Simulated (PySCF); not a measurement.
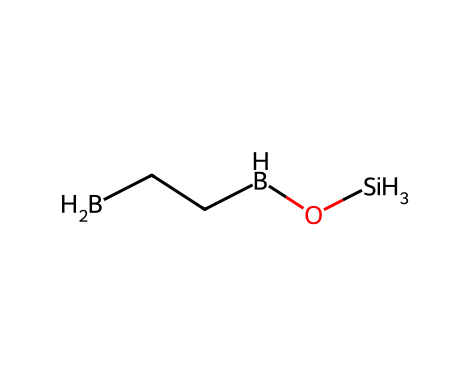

The computed structure is the end point of a GFN2-xTB optimisation. No frequency run is at hand to confirm it as a minimum. Properties computed with ωB97X-D/def2-SVPD, gas phase (PySCF 2.14.0). Excitations: vertical, linear response.

Predict the main results.

The species is C₂H₁₀B₂OSi (`BCCBO[SiH3]`).
- dipole moment: 0.89 D
- HOMO energy (Kohn–Sham orbital): −9.52 eV
- LUMO energy (Kohn–Sham orbital): 0.64 eV
- HOMO–LUMO gap: 10.16 eV
- mean static polarisability: 80.7 bohr³
- lowest vertical singlet excitation: 5.50 eV
- its oscillator strength: 0.000
- brightest of the 8 lowest singlets: 7.83 eV
- its oscillator strength: 0.04

The geometry is semi-empirical. Around B, Si such bond lengths and angles can be off by a tenth of an ångström or more and by several degrees, and values that hang on the shape move with them.

The TDDFT wB97X-D/def2-SVPD run behind this (16 atoms in its input) took 38 s of wall time on one thread of Arm Neoverse V2, with a peak memory of 0.86 GiB. The host was shared with other jobs.
